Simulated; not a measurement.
**Computed against measured: atomisation enthalpy at 298 K**

8 molecules with two or more fluorines; the atomisation enthalpy at 298 K in kJ/mol, computed less measured. Shapes, held fixed at every level: PBE0-D4/def2-TZVP. Flexible molecules stand in one conformer, not always the lowest. Thermal terms are harmonic and unscaled (PBE0-D4/def2-TZVP); the spin-orbit lowering of the free atoms is taken from their spectra. Programs: an electronic-structure code. Measured values: Active Thermochemical Tables, NIST-JANAF tables.

Levels: A = HF/def2-SVP; B = HF/def2-TZVPP; C = BHLYP/STO-3G; D = B3LYP-D4/def2-TZVPP; E = CCSD(T)/CBS estimate.

```
                    molecule  from tabulated heats     A     B     C    D    E
     SF2 (sulfur difluoride)                   732  -478  -415  -231  -16   -5
BClF2 (chlorodifluoroborane)                  1736  -390  -410   +12  -15   -5
           BHF2 (SMILES FBF)                  1681  -362  -377   +93   -4   -3
     BF3 (boron trifluoride)                  1944  -437  -455   -76  -19   -7
     SOF2 (thionyl fluoride)                  1229  -773  -630  -830  +15  +41
    S2F2 (Difluorodisulfane)                  1049  -709  -609  -333  -28  -24
     CHF3 (trifluoromethane)                  1869  -589  -612  -157  -17   -1
    SiH2F2 (SMILES F[SiH2]F)                  1836  -520  -461  -140  -41   -9
```

(1) Which level does best on this set, which worst, and which err to one side?

Answers

(1) 
```
               level                   kind  mean error  mean absolute error  worst case
         HF/def2-SVP           Hartree–Fock      -532.2                532.2        SOF2
       HF/def2-TZVPP           Hartree–Fock      -496.1                496.1        SOF2
        BHLYP/STO-3G          global hybrid      -207.8                234.0        SOF2
 B3LYP-D4/def2-TZVPP          global hybrid       -15.6                 19.4      SiH2F2
CCSD(T)/CBS estimate  coupled cluster or CI        -1.6                 11.9        SOF2
```

On this set CCSD(T)/CBS estimate has the smallest mean absolute error and HF/def2-SVP the largest. HF/def2-SVP is too low in 8 of 8; HF/def2-TZVPP is too low in 8 of 8; BHLYP/STO-3G is too low in 6 of 8; B3LYP-D4/def2-TZVPP is too low in 7 of 8; CCSD(T)/CBS estimate is too low in 7 of 8. The heats of SF2 come from older tables and can be uncertain by 10 kJ/mol or more. The tabulated values of BClF2, BHF2, BF3, SOF2, S2F2, SiH2F2 are in doubt (older tables, estimates, or at odds with other calculations) and kept here. The largest two are near a tie. Hartree–Fock lacks correlation and underbinds. Rows in very small basis sets show the basis more than the method. The CBS estimate extrapolates MP2 from def2-TZVPP and def2-QZVPP and adds CCSD(T) − MP2 in the triple-zeta set or, for some species, extrapolates the CCSD(T) correlation energy itself, cores frozen. The set is small.

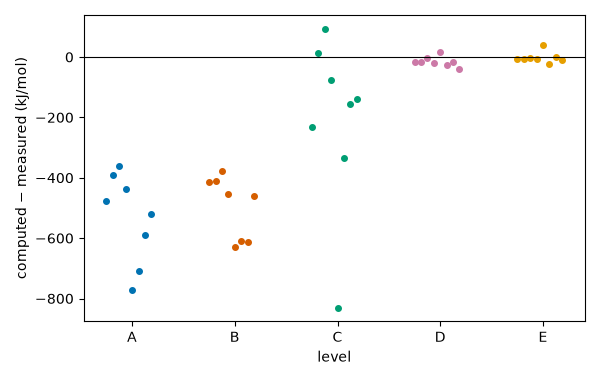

Errors of each level, one point a molecule.

Run times: 75 of the runs behind this needed 0.06 to 28 s of wall time each (median 1 s), on 1 to 4 threads of various Arm Neoverse and Intel Xeon processors (where recorded). Among them: CCSD(T)/def2-SVP single point (8 runs), 0.3 to 0.7 s each on 2 to 4 threads; B3LYP-D4/def2-TZVPP single point (8 runs), 0.4 to 1.7 s each on 2 to 4 threads; CCSD(T)/def2-TZVPP single point (8 runs), 1.3 to 6 s each on 2 to 4 threads; PBE0-D4/def2-TZVP vibrational analysis (8 runs), 2.9 to 17 s each on 2 to 4 threads. Launch command of the longest: `dft run run.yaml --threads 1 --pin off --max-ram 3480MiB --events-out events.jsonl --progress --plain --runs-dir runs`. Each time covers all that its run computed. Some hosts were shared, so the times are rough. The program was a development build.
